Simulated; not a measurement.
# Single-point calculation of CHF2NO2

- system: CHF2NO2
- method: B3LYP/6-311+G**, RKS, dispersion D4

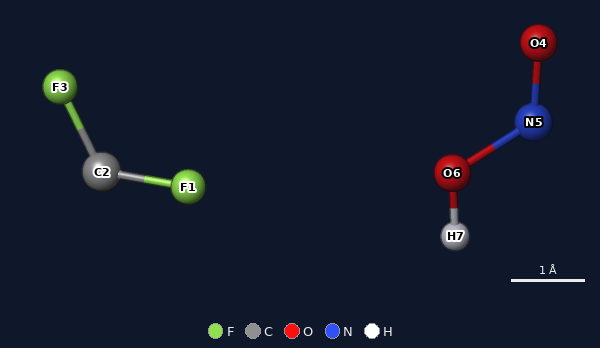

Figure 1. The structure as given in the input (ball-and-stick view, seen at a tilt; atoms are numbered from 1 in the order of the input). Bond lengths as drawn: C–F 1.32 Å, H–O 0.97 Å and N–O 1.18 to 1.39 Å.

## Summary

```csv
quantity,value
outcome,converged
total energy,−443.534174 hartree
SCF energy,−443.530856 hartree
dispersion energy,−0.003318 hartree
basis functions,138
SCF solution under orbital rotations,stable
hardware,"1 thread of Intel Xeon @ 2.70GHz, 189 GiB of memory available, shared host"
wall time,3.9 s
peak memory,0.22 GiB
```

## The input
```yaml
crystal:
  periodic: [false, false, false]
  atoms:
    - symbol: F
      position_ang: [0.396940, 1.032800, 0.332770]
    - symbol: C
      position_ang: [0.326820, -0.272180, 0.149730]
    - symbol: F
      position_ang: [-0.723760, -0.760620, -0.482500]
    - symbol: O
      position_ang: [1.977930, 4.738070, -3.705000]
    - symbol: "N"
      position_ang: [2.979410, 4.539110, -3.111180]
    - symbol: O
      position_ang: [2.831000, 3.657570, -2.043510]
    - symbol: H
      position_ang: [3.701980, 3.566750, -1.631050]
basis:
  gaussian: {orbitals: 6-311+G_st__st_.json}
magnetization: {spin_polarized: false}
hamiltonian: {xc: {name: B3LYP}, dispersion: d4}
```

Launched with:
```bash
dft run run.yaml --threads 1 --pin off --max-ram 2610MiB --events-out events.jsonl --progress --plain --runs-dir runs
```

## Log
```
Functional definition: B3LYP
  name "B3LYP"
  parameter a0 = 0.2
  parameter ax = 0.72
  parameter ac = 0.81
  exchange = (1 - a0 - ax)*slater_x + ax*b88_x + a0*exact_x
  correlation = (1 - ac)*vwn_rpa_c + ac*lyp_c
1150 factors; their error is unknown
mean field evaluation 1: about -12064.4161 eV, gradient 5.7e1 eV
mean field evaluation 2: about -12055.5862 eV, gradient 9.4e1 eV
mean field evaluation 4: about -12069.0931 eV, gradient 4.2e0 eV
mean field evaluation 8: about -12069.1227 eV, gradient 2.9e-2 eV
mean field evaluation 16: about -12069.0891 eV, gradient 1.9e-5 eV
mean field -12069.08908364 eV, -443.5308431014 hartree, gradient 1.9e-5 eV, S^2 0.000000; 0 other end points of the search recorded, 0 dependent functions left out
reference -12069.08942487 eV, -443.5308556415 hartree; 24, 24 occupied and 114, 114 virtual orbitals, 1150 factors
Total energy: -12069.17971032 eV, -443.5341735704 hartree
```
